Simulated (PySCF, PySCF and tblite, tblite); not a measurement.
# C7H6O: telling isomers apart by computed NMR, part 2 of 4

PySCF and tblite. Atoms count from 0. The steps go on from the part before.

## 9. Shieldings, isomer B, conformer 1: B97-2/pcSseg-1 in chloroform

What the job is given:

```
{"job": {"xc": "B97-2", "basis": "pcSseg-1", "solvent": "chloroform", "kind": "nmr", "pop": false}, "charge": 0, "multiplicity": 1}
O      2.963647    -1.136111    -0.331056
C      2.331491    -0.129569    -0.135305
C      0.868976    -0.045564    -0.050526
C      0.242084     1.178723     0.179109
C     -1.135786     1.246435     0.256604
C     -1.896445     0.096555     0.105659
C     -1.280574    -1.124972    -0.123230
C      0.095979    -1.197947    -0.201364
H      2.841535     0.846159     0.000258
H      0.840610     2.071185     0.295669
H     -1.621570     2.194547     0.434217
H     -2.973253     0.153310     0.166886
H     -1.877695    -2.017064    -0.240264
H      0.600324    -2.136158    -0.378824
```

The program printed:

```text
coarse grid: 12408 points
cycle   1  E = -345.2516482965  dE =  1.440e+00  |g| = 7.630e-01  |ddm| = 3.766e+00
cycle   2  E = -344.9230870362  dE =  3.286e-01  |g| = 1.498e+00  |ddm| = 2.704e+00
cycle   3  E = -345.3640790546  dE = -4.410e-01  |g| = 1.389e-01  |ddm| = 2.082e+00
cycle   4  E = -345.3684605195  dE = -4.381e-03  |g| = 5.299e-02  |ddm| = 2.068e-01
cycle   5  E = -345.3691170726  dE = -6.566e-04  |g| = 1.436e-02  |ddm| = 6.836e-02
cycle   6  E = -345.3691617585  dE = -4.469e-05  |g| = 5.135e-03  |ddm| = 1.449e-02
cycle   7  E = -345.3691683214  dE = -6.563e-06  |g| = 1.509e-03  |ddm| = 5.364e-03
final grid: 121896 points
cycle   8  E = -345.4181634285  dE = -5.686e-05  |g| = 5.806e-03  |ddm| = 4.973e-02
cycle   9  E = -345.4181485299  dE =  1.490e-05  |g| = 1.054e-02  |ddm| = 1.730e-02
cycle  10  E = -345.4181700174  dE = -2.149e-05  |g| = 8.847e-04  |ddm| = 1.123e-02
cycle  11  E = -345.4181701652  dE = -1.477e-07  |g| = 3.296e-04  |ddm| = 9.523e-04
cycle  12  E = -345.4181701905  dE = -2.535e-08  |g| = 1.266e-04  |ddm| = 3.781e-04
cycle  13  E = -345.4181701946  dE = -4.102e-09  |g| = 1.861e-05  |ddm| = 1.244e-04
cycle  14  E = -345.4181701947  dE = -8.117e-11  |g| = 6.048e-06  |ddm| = 2.450e-05
converged SCF energy = -345.4181701947

GIAO shielding tensors (ppm)
atom      isotropic    diamagn.    paramagn.     s11        s22        s33       span
  0 O     -267.542     399.903    -667.445   -828.051   -355.745    381.169   1209.220
  1 C       -9.035     243.032    -252.068    -89.309    -22.294     84.498    173.807
  2 C       49.052     262.660    -213.608    -38.496     17.050    168.603    207.100
  3 C       48.187     251.052    -202.866    -52.314     20.149    176.725    229.039
  4 C       54.260     253.308    -199.048    -53.808     37.929    178.658    232.465
  5 C       47.293     253.329    -206.036    -63.435     28.732    176.581    240.016
  6 C       54.364     253.686    -199.322    -52.995     37.256    178.832    231.828
  7 C       55.321     250.325    -195.004    -49.222     27.862    187.321    236.543
  8 H       21.672      27.642      -5.970     18.876     22.095     24.045      5.168
  9 H       23.696      32.217      -8.521     21.115     23.547     26.424      5.309
 10 H       23.825      30.288      -6.462     20.558     24.162     26.757      6.199
 11 H       23.750      30.105      -6.355     20.626     23.732     26.891      6.265
 12 H       23.839      30.458      -6.619     20.324     24.304     26.889      6.565
 13 H       23.286      32.552      -9.267     19.214     23.603     27.040      7.826
```

It took 17 s on 1 thread of Arm Neoverse V1, shared host.

In short: HOMO -7.36 eV, LUMO -1.91 eV; dipole 4.16 D.

## 10. Single-point energy, isomer B, conformer 1: B3LYP/def2-SVP in chloroform

The job, as its differences from that of step 9:

```diff
@@ -1,2 +1,2 @@
-{"job": {"xc": "B97-2", "basis": "pcSseg-1", "solvent": "chloroform", "kind": "nmr", "pop": false}, "charge": 0, "multiplicity": 1}
+{"job": {"xc": "B3LYP", "basis": "def2-SVP", "solvent": "chloroform", "kind": "sp"}, "charge": 0, "multiplicity": 1}
 O      2.963647    -1.136111    -0.331056
```

The program printed:

```text
coarse grid: 12408 points
cycle   1  E = -345.1261609665  dE =  1.363e+00  |g| = 7.868e-01  |ddm| = 5.063e+00
cycle   2  E = -344.7335192470  dE =  3.926e-01  |g| = 1.599e+00  |ddm| = 3.266e+00
cycle   3  E = -345.2496494710  dE = -5.161e-01  |g| = 1.513e-01  |ddm| = 2.507e+00
cycle   4  E = -345.2551085135  dE = -5.459e-03  |g| = 5.750e-02  |ddm| = 2.569e-01
cycle   5  E = -345.2559067199  dE = -7.982e-04  |g| = 1.583e-02  |ddm| = 8.142e-02
cycle   6  E = -345.2559643365  dE = -5.762e-05  |g| = 5.331e-03  |ddm| = 1.921e-02
cycle   7  E = -345.2559714775  dE = -7.141e-06  |g| = 1.669e-03  |ddm| = 6.836e-03
final grid: 121896 points
cycle   8  E = -345.3284417700  dE = -3.249e-05  |g| = 6.525e-03  |ddm| = 4.166e-02
cycle   9  E = -345.3284254346  dE =  1.634e-05  |g| = 1.091e-02  |ddm| = 1.992e-02
cycle  10  E = -345.3284522264  dE = -2.679e-05  |g| = 1.785e-03  |ddm| = 1.383e-02
cycle  11  E = -345.3284528778  dE = -6.514e-07  |g| = 2.560e-04  |ddm| = 1.953e-03
cycle  12  E = -345.3284528908  dE = -1.300e-08  |g| = 1.274e-04  |ddm| = 4.151e-04
cycle  13  E = -345.3284528952  dE = -4.361e-09  |g| = 3.309e-05  |ddm| = 1.726e-04
cycle  14  E = -345.3284528954  dE = -2.700e-10  |g| = 7.382e-06  |ddm| = 4.432e-05
converged SCF energy = -345.3284528954
```

It took 7.2 s on 1 thread of Arm Neoverse V1, shared host.

This run: HOMO -7.18 eV, LUMO -1.86 eV; dipole 3.89 D.

## 11. Averages, isomer B: properties at B97-2/pcSseg-1 in chloroform

What the job is given:

```
{"job": {"study": "conf", "smiles": "O=Cc1ccccc1", "search": {"seed": 6720, "n_embed": 60, "ff_keep": 14, "window": 2.5, "nmax": 6, "temps": [250, 298.15, 350], "t_ref": 298.15, "order": 0.002}, "level": {"nmr": {"xc": "B97-2", "basis": "pcSseg-1", "solvent": "chloroform"}, "sp": {"xc": "B3LYP", "basis": "def2-SVP", "solvent": "chloroform"}}, "kind": "conf"}, "charge": 0, "multiplicity": 1}
O      2.963647    -1.136111    -0.331056
C      2.331491    -0.129569    -0.135305
C      0.868976    -0.045564    -0.050526
C      0.242084     1.178723     0.179109
C     -1.135786     1.246435     0.256604
C     -1.896445     0.096555     0.105659
C     -1.280574    -1.124972    -0.123230
C      0.095979    -1.197947    -0.201364
H      2.841535     0.846159     0.000258
H      0.840610     2.071185     0.295669
H     -1.621570     2.194547     0.434217
H     -2.973253     0.153310     0.166886
H     -1.877695    -2.017064    -0.240264
H      0.600324    -2.136158    -0.378824
```

The program printed:

```text
conformer  sym    E(xTB)   E(DFT)   G(298.15 K)  weight  dipole/D
    1     Cs      0.000    0.000    0.000   1.0000    3.890

mean shielding (ppm) by class
class atoms           250 K   298.15 K      350 K
  0 O  0           -267.542   -267.542   -267.542
  1 C  1             -9.035     -9.035     -9.035
  2 C  2             49.052     49.052     49.052
  3 C  3,7           51.754     51.754     51.754
  4 C  4,6           54.312     54.312     54.312
  5 C  5             47.293     47.293     47.293
  6 H  8             21.672     21.672     21.672
  7 H  9,13          23.491     23.491     23.491
  8 H  10,12         23.832     23.832     23.832
  9 H  11             23.75      23.75      23.75
```

The search (ETKDG and KDG, MMFF94s, GFN2-xTB) embedded 60 structures, kept 1 distinct ones after the force field and 1 after xTB; 1 was carried on (window 2.5 kcal/mol at the search's own energies). Energies: B3LYP/def2-SVP in chloroform with D3(BJ).

The conformers at 298 K:

```csv
no.,group,mirror pair,ΔE xTB,ΔE DFT,ΔG,weight (%),μ (D),O0–C1–C2–C3 (°),"A, B, C (GHz)"
1,Cs,no,0.00,0.00,0.00,100.0,3.89,-180,"5.31, 1.58, 1.22"
```

Energies in kcal/mol. ΔG holds xTB vibrations and rotation, symmetry numbers and mirror pairs.

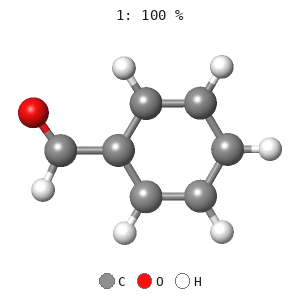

The one conformer.

Shifts against references run at the same level ($^{13}$C TMS 186.8, $^{1}$H TMS 31.80 ppm of shielding), by class of atoms, at 298 K:

```csv
atoms,environment,average
C1,aldehyde carbonyl carbon,195.9
C5,aromatic CH,139.5
C2,substituted aromatic carbon,137.8
"C3, C7",aromatic CH,135.1
"C4, C6",aromatic CH,132.5
H8,hydrogen on an aldehyde carbonyl carbon,10.13
"H9, H13",hydrogen on an aromatic CH,8.31
H11,hydrogen on an aromatic CH,8.05
"H10, H12",hydrogen on an aromatic CH,7.97
O0,aldehyde oxygen,-267.5 (σ)
```

Effective distances for nuclear Overhauser effects, ⟨r⁻⁶⟩^(−1/6) over all pairs of two classes (Å): H10···H11 2.46; H8···H9 2.63; H9···H10 2.77.

## 12. GFN2-xTB relaxation, isomer C, conformer 1

What the job is given:

```
{"job": {"xc": "GFN2-xTB", "basis": "xTB", "kind": "relax"}, "charge": 0, "multiplicity": 1}
O      3.687700    -0.290300    -0.263700
C      2.520500     0.105000    -0.415400
C      1.412100    -0.590900     0.262300
C      0.122800    -0.206500     0.134900
C     -0.976100    -0.901500     0.810900
C     -2.105900    -0.254600     0.459800
C     -1.772000     0.854700    -0.418000
C     -0.438900     0.891800    -0.609200
H      2.285200     0.968600    -1.030100
H      1.688100    -1.440800     0.868900
H     -0.897300    -1.765000     1.442700
H     -3.106100    -0.504900     0.781100
H     -2.506100     1.531500    -0.821600
H      0.085400     1.602600    -1.224800
```

The program printed:

```text
step      E/eV     max force
  0    -599.06111    2.787
  1    -599.09878    2.708
  2    -599.14516    0.468
  3    -599.14965    0.178
  4    -599.15428    0.285
  5    -599.15805    0.252
  6    -599.15918    0.072
  7    -599.15954    0.042
  8    -599.15969    0.047
  9    -599.15976    0.032
 10    -599.15976    0.032
 11    -599.15978    0.026
 12    -599.15982    0.016
 13    -599.15984    0.019
 14    -599.15990    0.022
 15    -599.15992    0.019
 16    -599.15993    0.018
 17    -599.15995    0.014
 18    -599.15997    0.012
 19    -599.15998    0.011
 20    -599.15999    0.009
 21    -599.16001    0.011
 22    -599.16003    0.013
 23    -599.16005    0.013
 24    -599.16006    0.011
 25    -599.16007    0.006
 26    -599.16007    0.005
 27    -599.16008    0.005
 28    -599.16008    0.004
 29    -599.16008    0.005
 30    -599.16009    0.004
```

The energy fell by 0.099 eV, and the atoms moved 0.02 Å (root mean square).

**GFN2-xTB relaxation, isomer C, conformer 2**

What the job is given:

```
{"job": {"xc": "GFN2-xTB", "basis": "xTB", "kind": "relax"}, "charge": 0, "multiplicity": 1}
O      2.481100    -1.279600    -0.905800
C      2.548700    -0.184600    -0.361800
C      1.415900     0.591500     0.169300
C      0.119600     0.237600     0.096500
C     -0.972700     1.034100     0.636100
C     -2.111400     0.358400     0.389400
C     -1.790700    -0.881600    -0.284300
C     -0.457400    -0.968300    -0.453300
H      3.536000     0.295000    -0.196300
H      1.683000     1.536200     0.628500
H     -0.885500     1.992400     1.112300
H     -3.109600     0.668300     0.653700
H     -2.529600    -1.614300    -0.574900
H      0.071800    -1.785700    -0.931500
```

The program printed:

```text
step      E/eV     max force
  0    -599.07865    1.420
  1    -599.10437    1.544
  2    -599.12010    0.238
  3    -599.12295    0.162
  4    -599.12527    0.136
  5    -599.12661    0.095
  6    -599.12749    0.082
  7    -599.12813    0.064
  8    -599.12844    0.048
  9    -599.12859    0.040
 10    -599.12859    0.040
 11    -599.12864    0.027
 12    -599.12871    0.025
 13    -599.12876    0.034
 14    -599.12882    0.021
 15    -599.12886    0.018
 16    -599.12889    0.014
 17    -599.12892    0.016
 18    -599.12895    0.019
 19    -599.12900    0.018
 20    -599.12904    0.017
 21    -599.12907    0.017
 22    -599.12910    0.015
 23    -599.12913    0.014
 24    -599.12915    0.011
 25    -599.12916    0.008
 26    -599.12917    0.010
 27    -599.12918    0.007
 28    -599.12918    0.005
 29    -599.12919    0.004
```

The energy fell by 0.051 eV, and the atoms moved 0.02 Å (root mean square).

## 13. Shieldings, isomer C, conformer 1: B97-2/pcSseg-1 in chloroform

What the job is given:

```
{"job": {"xc": "B97-2", "basis": "pcSseg-1", "solvent": "chloroform", "kind": "nmr", "pop": false}, "charge": 0, "multiplicity": 1}
O      3.693981    -0.257426    -0.289414
C      2.541873     0.084753    -0.397645
C      1.426310    -0.588271     0.255910
C      0.133254    -0.221406     0.148289
C     -0.989842    -0.895642     0.802460
C     -2.119535    -0.254463     0.466352
C     -1.782413     0.861440    -0.418281
C     -0.453537     0.885384    -0.608885
H      2.265450     0.955581    -1.018666
H      1.692766    -1.443123     0.865376
H     -0.879855    -1.755186     1.435242
H     -3.121235    -0.490681     0.775438
H     -2.509262     1.536235    -0.832553
H      0.101367     1.582331    -1.205789
```

The program printed:

```text
coarse grid: 12408 points
cycle   1  E = -345.1850057006  dE =  1.439e+00  |g| = 7.761e-01  |ddm| = 3.705e+00
cycle   2  E = -344.8467733883  dE =  3.382e-01  |g| = 1.513e+00  |ddm| = 2.765e+00
cycle   3  E = -345.3025880674  dE = -4.558e-01  |g| = 1.454e-01  |ddm| = 2.180e+00
cycle   4  E = -345.3073606368  dE = -4.773e-03  |g| = 5.404e-02  |ddm| = 2.039e-01
cycle   5  E = -345.3079592461  dE = -5.986e-04  |g| = 2.390e-02  |ddm| = 7.222e-02
cycle   6  E = -345.3080991308  dE = -1.399e-04  |g| = 5.102e-03  |ddm| = 2.157e-02
cycle   7  E = -345.3081049826  dE = -5.852e-06  |g| = 1.147e-03  |ddm| = 4.538e-03
final grid: 121896 points
cycle   8  E = -345.3585204752  dE = -5.734e-05  |g| = 5.387e-03  |ddm| = 4.526e-02
cycle   9  E = -345.3585059690  dE =  1.451e-05  |g| = 1.030e-02  |ddm| = 1.619e-02
cycle  10  E = -345.3585257744  dE = -1.981e-05  |g| = 7.812e-04  |ddm| = 1.076e-02
cycle  11  E = -345.3585259006  dE = -1.262e-07  |g| = 1.927e-04  |ddm| = 6.943e-04
cycle  12  E = -345.3585259086  dE = -8.063e-09  |g| = 6.749e-05  |ddm| = 1.901e-04
cycle  13  E = -345.3585259097  dE = -1.067e-09  |g| = 2.209e-05  |ddm| = 7.176e-05
cycle  14  E = -345.3585259098  dE = -1.239e-10  |g| = 4.820e-06  |ddm| = 2.218e-05
converged SCF energy = -345.3585259098

GIAO shielding tensors (ppm)
atom      isotropic    diamagn.    paramagn.     s11        s22        s33       span
  0 O     -348.163     396.163    -744.326  -1020.333   -397.163    373.006   1393.339
  1 C       -9.539     250.963    -260.502    -91.551    -35.213     98.147    189.698
  2 C       50.757     248.537    -197.780    -26.498     43.028    135.741    162.238
  3 C       21.925     258.648    -236.723    -77.461      6.610    136.627    214.087
  4 C       55.071     248.804    -193.733    -42.484     65.144    142.553    185.037
  5 C       44.585     253.704    -209.119    -60.524     47.709    146.570    207.094
  6 C       42.152     253.318    -211.166    -63.241     47.336    142.360    205.601
  7 C       63.409     249.925    -186.515    -39.513     68.942    160.799    200.313
  8 H       21.409      29.587      -8.178     18.814     21.267     24.147      5.333
  9 H       25.316      31.491      -6.174     23.149     23.236     29.564      6.415
 10 H       25.328      31.902      -6.574     24.423     24.539     27.023      2.600
 11 H       24.962      30.748      -5.786     23.346     24.390     27.149      3.803
 12 H       24.789      30.971      -6.182     23.168     24.287     26.913      3.745
 13 H       24.872      31.955      -7.083     23.342     24.104     27.168      3.827
```

Run time: 17 s. Hardware: 1 thread of Arm Neoverse V1, shared host.

In short: HOMO -6.56 eV, LUMO -3.06 eV; dipole 3.94 D.

## 14. Single-point energy, isomer C, conformer 1: B3LYP/def2-SVP in chloroform

The job, as its differences from that of step 13:

```diff
@@ -1,2 +1,2 @@
-{"job": {"xc": "B97-2", "basis": "pcSseg-1", "solvent": "chloroform", "kind": "nmr", "pop": false}, "charge": 0, "multiplicity": 1}
+{"job": {"xc": "B3LYP", "basis": "def2-SVP", "solvent": "chloroform", "kind": "sp"}, "charge": 0, "multiplicity": 1}
 O      3.693981    -0.257426    -0.289414
```

The program printed:

```text
coarse grid: 12408 points
cycle   1  E = -345.0563466157  dE =  1.365e+00  |g| = 8.030e-01  |ddm| = 4.639e+00
cycle   2  E = -344.6523687620  dE =  4.040e-01  |g| = 1.615e+00  |ddm| = 3.649e+00
cycle   3  E = -345.1862419518  dE = -5.339e-01  |g| = 1.571e-01  |ddm| = 2.893e+00
cycle   4  E = -345.1920694414  dE = -5.827e-03  |g| = 5.981e-02  |ddm| = 2.587e-01
cycle   5  E = -345.1928254239  dE = -7.560e-04  |g| = 2.688e-02  |ddm| = 8.971e-02
cycle   6  E = -345.1930087791  dE = -1.834e-04  |g| = 5.341e-03  |ddm| = 2.894e-02
cycle   7  E = -345.1930152823  dE = -6.503e-06  |g| = 1.348e-03  |ddm| = 6.011e-03
final grid: 121896 points
cycle   8  E = -345.2672395109  dE = -3.251e-05  |g| = 6.012e-03  |ddm| = 3.715e-02
cycle   9  E = -345.2672238124  dE =  1.570e-05  |g| = 1.060e-02  |ddm| = 1.897e-02
cycle  10  E = -345.2672479325  dE = -2.412e-05  |g| = 1.848e-03  |ddm| = 1.397e-02
cycle  11  E = -345.2672486641  dE = -7.316e-07  |g| = 9.865e-05  |ddm| = 2.053e-03
cycle  12  E = -345.2672486649  dE = -8.182e-10  |g| = 8.181e-05  |ddm| = 1.989e-04
cycle  13  E = -345.2672486665  dE = -1.594e-09  |g| = 2.682e-05  |ddm| = 1.039e-04
cycle  14  E = -345.2672486667  dE = -1.810e-10  |g| = 7.499e-06  |ddm| = 3.148e-05
converged SCF energy = -345.2672486667
```

Wall time 6.7 s (1 thread of Arm Neoverse V1, shared host).

Key values: HOMO -6.44 eV, LUMO -3.02 eV; dipole 3.65 D.

## 15. Shieldings, isomer C, conformer 2: B97-2/pcSseg-1 in chloroform

What the job is given:

```
{"job": {"xc": "B97-2", "basis": "pcSseg-1", "solvent": "chloroform", "kind": "nmr", "pop": false}, "charge": 0, "multiplicity": 1}
O      2.464198    -1.272584    -0.904312
C      2.539441    -0.200468    -0.357622
C      1.430086     0.595593     0.163560
C      0.128119     0.243067     0.110726
C     -0.988797     1.036303     0.631378
C     -2.123487     0.361069     0.396392
C     -1.794518    -0.895164    -0.284953
C     -0.465610    -0.968439    -0.455263
H      3.525716     0.282474    -0.204931
H      1.702153     1.537321     0.622587
H     -0.871208     1.989429     1.110660
H     -3.124621     0.658606     0.650548
H     -2.529556    -1.619256    -0.585561
H      0.107407    -1.748422    -0.915375
```

The program printed:

```text
coarse grid: 12408 points
cycle   1  E = -345.1808436038  dE =  1.438e+00  |g| = 7.778e-01  |ddm| = 3.699e+00
cycle   2  E = -344.8264083461  dE =  3.544e-01  |g| = 1.537e+00  |ddm| = 2.522e+00
cycle   3  E = -345.2996621748  dE = -4.733e-01  |g| = 1.428e-01  |ddm| = 1.953e+00
cycle   4  E = -345.3042725718  dE = -4.610e-03  |g| = 4.993e-02  |ddm| = 1.873e-01
cycle   5  E = -345.3048167163  dE = -5.441e-04  |g| = 1.741e-02  |ddm| = 6.066e-02
cycle   6  E = -345.3048859032  dE = -6.919e-05  |g| = 6.010e-03  |ddm| = 1.775e-02
cycle   7  E = -345.3048944488  dE = -8.546e-06  |g| = 1.036e-03  |ddm| = 4.721e-03
final grid: 121896 points
cycle   8  E = -345.3553641738  dE = -5.526e-05  |g| = 5.240e-03  |ddm| = 4.648e-02
cycle   9  E = -345.3553503131  dE =  1.386e-05  |g| = 1.011e-02  |ddm| = 1.437e-02
cycle  10  E = -345.3553691388  dE = -1.883e-05  |g| = 6.519e-04  |ddm| = 9.434e-03
cycle  11  E = -345.3553692234  dE = -8.453e-08  |g| = 1.965e-04  |ddm| = 6.098e-04
cycle  12  E = -345.3553692317  dE = -8.377e-09  |g| = 7.936e-05  |ddm| = 2.172e-04
cycle  13  E = -345.3553692334  dE = -1.639e-09  |g| = 2.075e-05  |ddm| = 8.241e-05
cycle  14  E = -345.3553692335  dE = -1.100e-10  |g| = 4.127e-06  |ddm| = 2.066e-05
converged SCF energy = -345.3553692335

GIAO shielding tensors (ppm)
atom      isotropic    diamagn.    paramagn.     s11        s22        s33       span
  0 O     -341.977     405.716    -747.693  -1019.395   -384.063    377.525   1396.920
  1 C       -9.993     243.613    -253.606    -89.846    -37.613     97.481    187.327
  2 C       57.057     255.109    -198.052    -19.261     49.990    140.443    159.704
  3 C       25.615     257.884    -232.269    -58.620      0.621    134.845    193.465
  4 C       54.958     249.540    -194.582    -46.291     69.540    141.623    187.914
  5 C       41.458     253.958    -212.501    -69.847     49.364    144.856    214.704
  6 C       40.309     254.090    -213.780    -67.023     48.569    139.382    206.405
  7 C       58.959     248.614    -189.655    -45.654     67.401    155.129    200.783
  8 H       21.630      24.999      -3.369     19.592     21.527     23.770      4.177
  9 H       25.222      32.546      -7.325     22.607     24.129     28.929      6.322
 10 H       25.606      32.104      -6.498     24.555     25.041     27.222      2.667
 11 H       24.991      30.978      -5.987     22.805     24.901     27.267      4.462
 12 H       24.955      31.332      -6.377     23.090     24.559     27.215      4.125
 13 H       24.510      32.572      -8.063     21.148     24.336     28.044      6.896
```

Run time: 17 s. Hardware: 1 thread of Arm Neoverse V1, shared host.

Key values: HOMO -6.47 eV, LUMO -3.13 eV; dipole 3.20 D.

## 16. Single-point energy, isomer C, conformer 2: B3LYP/def2-SVP in chloroform

The job, as its differences from that of step 15:

```diff
@@ -1,2 +1,2 @@
-{"job": {"xc": "B97-2", "basis": "pcSseg-1", "solvent": "chloroform", "kind": "nmr", "pop": false}, "charge": 0, "multiplicity": 1}
+{"job": {"xc": "B3LYP", "basis": "def2-SVP", "solvent": "chloroform", "kind": "sp"}, "charge": 0, "multiplicity": 1}
 O      2.464198    -1.272584    -0.904312
```

The program printed:

```text
coarse grid: 12408 points
cycle   1  E = -345.0559643610  dE =  1.362e+00  |g| = 7.961e-01  |ddm| = 4.617e+00
cycle   2  E = -344.6393824693  dE =  4.166e-01  |g| = 1.629e+00  |ddm| = 3.010e+00
cycle   3  E = -345.1845832960  dE = -5.452e-01  |g| = 1.538e-01  |ddm| = 2.321e+00
cycle   4  E = -345.1901811529  dE = -5.598e-03  |g| = 5.495e-02  |ddm| = 2.341e-01
cycle   5  E = -345.1908616263  dE = -6.805e-04  |g| = 1.986e-02  |ddm| = 7.628e-02
cycle   6  E = -345.1909577885  dE = -9.616e-05  |g| = 6.204e-03  |ddm| = 2.448e-02
cycle   7  E = -345.1909669572  dE = -9.169e-06  |g| = 1.274e-03  |ddm| = 5.947e-03
final grid: 121896 points
cycle   8  E = -345.2652901174  dE = -3.140e-05  |g| = 5.834e-03  |ddm| = 3.574e-02
cycle   9  E = -345.2652749549  dE =  1.516e-05  |g| = 1.041e-02  |ddm| = 1.689e-02
cycle  10  E = -345.2652980574  dE = -2.310e-05  |g| = 1.696e-03  |ddm| = 1.164e-02
cycle  11  E = -345.2652986783  dE = -6.209e-07  |g| = 1.239e-04  |ddm| = 1.788e-03
cycle  12  E = -345.2652986785  dE = -2.340e-10  |g| = 1.217e-04  |ddm| = 2.493e-04
cycle  13  E = -345.2652986823  dE = -3.809e-09  |g| = 2.185e-05  |ddm| = 1.315e-04
cycle  14  E = -345.2652986824  dE = -1.160e-10  |g| = 6.861e-06  |ddm| = 2.811e-05
converged SCF energy = -345.2652986824
```

It took 7.1 s on 1 thread of Arm Neoverse V1, shared host.

This run: HOMO -6.35 eV, LUMO -3.09 eV; dipole 2.98 D.

(Continued in part 3 of 4.)
